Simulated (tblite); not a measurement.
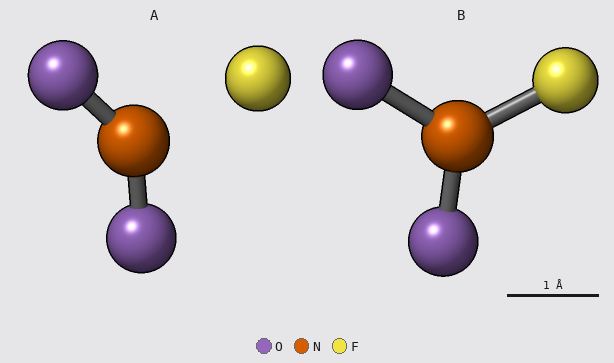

Two geometries of NO$_{2}$F, drawn at one scale. One is the start of a relaxation, the other its converged end. The picture is a ball-and-stick view, seen at a tilt.

Computed with GFN2-xTB geometry optimisation, gas phase (tblite). 

Question: Which of the two is the end point?

Answer: Structure A is the relaxed one. The largest move after the best rigid fit is that of the N atom, 0.20 Å. Largest moves by element: N 0.20 Å, O 0.14 Å, F 0.02 Å. Among the contacts that change: N–O 1.383 → 1.145 Å, F–N 1.348 → 1.544 Å, N–O 1.229 → 1.145 Å. Among the angles between lasting bonds that change: O–N–O 117.5° → 140.2°. Over 9 geometry steps the energy falls by 1.903 eV.
